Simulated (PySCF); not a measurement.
**BH$_{4}$Si (SMILES [BH][SiH3]) (doublet): density, localisation and related maps**

The calculation's input:

```
{"job": {"kind": "epr", "basis": "pcH-1"}, "charge": 0, "multiplicity": 2}
B      1.350081    -0.408084     0.059719
Si    -0.503804     0.034647    -0.020534
H      2.451281    -0.056689    -0.009030
H     -1.104041    -0.078056     1.322801
H     -0.917681     1.382059    -0.480540
H     -1.272714    -0.871888    -0.893991
```

Command:

```sh
OMP_NUM_THREADS=1 python probes_run.py task.json out
```

Geometry: GFN2-xTB.

Theory: UKS B3LYP, pcH-1 on B H Si, non-relativistic, mean-field spin-orbit, GIAO in PySCF 2.14.0, density-fitted response routines.

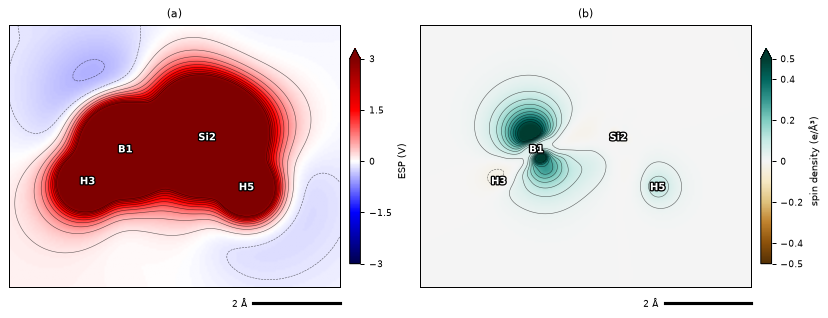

Figure 1. (a) molecular electrostatic potential; (b) spin density on the plane of atoms B1, Si2 and H5.

**Read the bonding off the picture.**

Atoms in the plane: B, Si and H.
The unpaired spin (1 electron) lies mostly on B1 (about 0.8) and Si2 (about 0.1), in electrons by Hirshfeld's partition.
In this plane, outside the dense part of the molecule, the potential is most negative (−0.5 V) near H3.

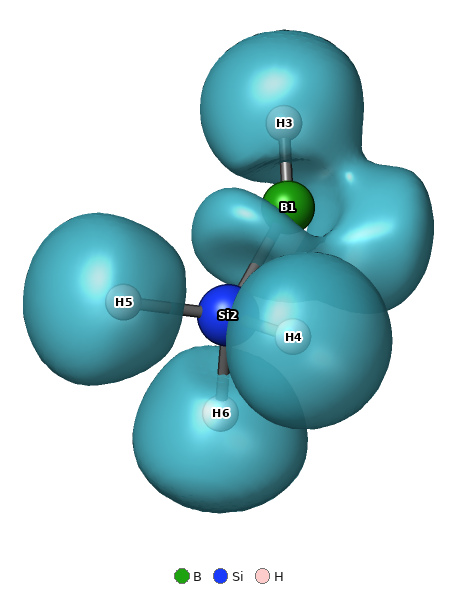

Figure 2. Isosurface of the electron localisation function at 0.8 (cyan), seen at an oblique angle. Only the valence region is drawn (cores and ρ < 0.01 e/Å³ removed).

**Describe the localisation domains.**

The ELF exceeds this value in three regions around hydrogen nuclei and one joined region spread over several atoms (B, H), in which their bonds and any lone pairs are merged. Along the contacts the grid gives the following. Si–B (1.91 Å): the ELF peaks at about 1 between the atoms: a covalent bond. B–H (1.16 Å): the ELF climbs to about 1 towards the hydrogen, as it does in any bond to H: an ordinary covalent bond to hydrogen.

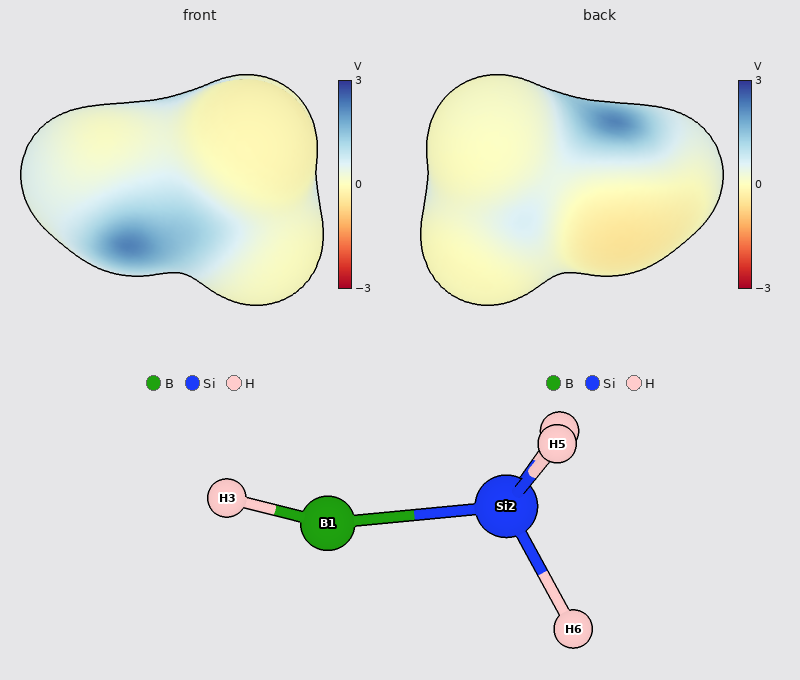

Figure 3. The molecular electrostatic potential painted on the density surface at 0.002 e/bohr³, seen from the front and from behind; the colour scale runs from red (negative) to blue (positive). The bare structure is drawn below in the same view.

**Which sites attract a positive test charge, and which a negative one?**

A positive charge is drawn to the negative regions and a negative charge to the positive ones. The most negative region (about −0.5 V, or −12 kcal/mol for a unit charge) lies over H3, the most positive (about +2.1 V, or +48 kcal/mol for a unit charge) over B1.

The PySCF run behind this (6 atoms in its input) took 9.2 s (wall time) on one thread of Arm Neoverse V1, with a peak memory of 0.32 GiB. The host was shared with other jobs.
